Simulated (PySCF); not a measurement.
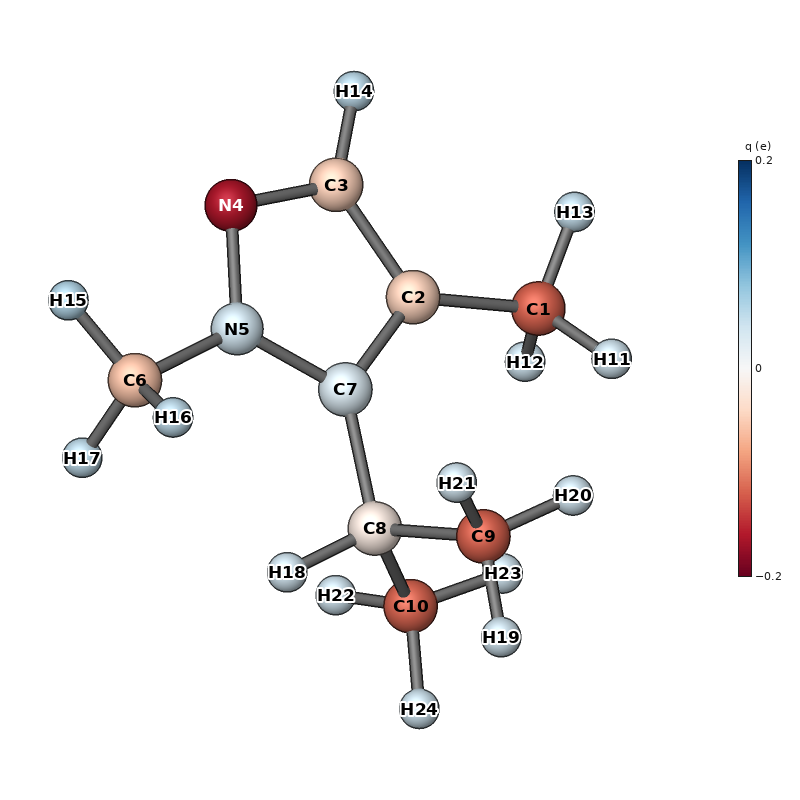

Atoms are coloured by their Hirshfeld charges. The computed structure is the end point of a GFN2-xTB optimisation. No frequency run is at hand to confirm it as a minimum. Properties computed with PBE0/pcSseg-1, gas phase (PySCF 2.14.0).

Give the Hirshfeld charges atom by atom.

| atom | value (e) |
| --- | --- |
| C1 | −0.12 |
| C2 | −0.05 |
| C3 | −0.05 |
| N4 | −0.16 |
| N5 | 0.04 |
| C6 | −0.06 |
| C7 | 0.03 |
| C8 | −0.02 |
| C9 | −0.12 |
| C10 | −0.12 |
| H11 | 0.04 |
| H12 | 0.04 |
| H13 | 0.05 |
| H14 | 0.05 |
| H15 | 0.06 |
| H16 | 0.05 |
| H17 | 0.05 |
| H18 | 0.04 |
| H19 | 0.04 |
| H20 | 0.04 |
| H21 | 0.04 |
| H22 | 0.04 |
| H23 | 0.04 |
| H24 | 0.04 |

Time and hardware: the PBE0/pcSseg-1 NMR shielding run behind this (24 atoms in its input) took 84 s on one thread (processor not recorded).
